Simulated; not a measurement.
# Ionisation energy of three layers of 1T-CaBr₂

Three layers of 1T-CaBr₂ between vacuum on both sides (PBE-D3(BJ), 12 × 12 k-points in the plane). The curve is the electrostatic potential energy of an electron, averaged over planes parallel to the surface; zero is the valence edge.

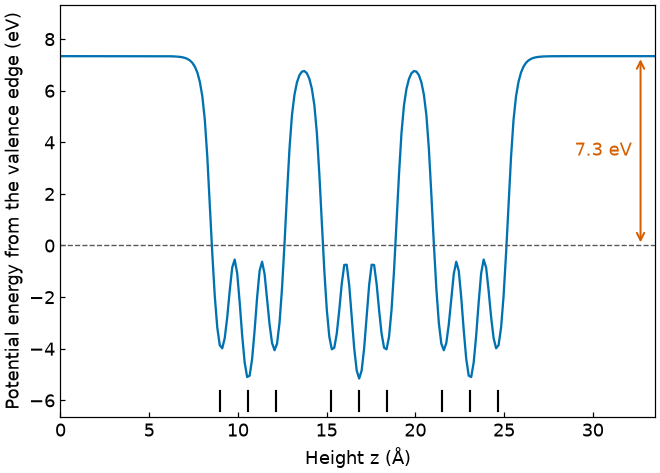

Away from the layers the potential is flat, and its height above the valence edge is the ionisation energy: 7.3 eV on both faces. The ticks at the foot mark the nine atomic layers, 15.7 Å from the first to the last. Near the atoms the curve depends on how their cores are smoothed; only its flat parts count here. PBE puts the valence edge too high as a rule, so measured ionisation energies tend to be larger. Whether such a sheet can be made isn't tested here.

Values given without a source come from calculations.

Run time: 20 s on 4 threads of Intel Xeon Platinum 8488C (Sapphire Rapids), shared host (SCF, bands and DOS, PBE-D3(BJ), CaBr2, 9 atoms, k-mesh 12×12×1, cutoff 420 eV).
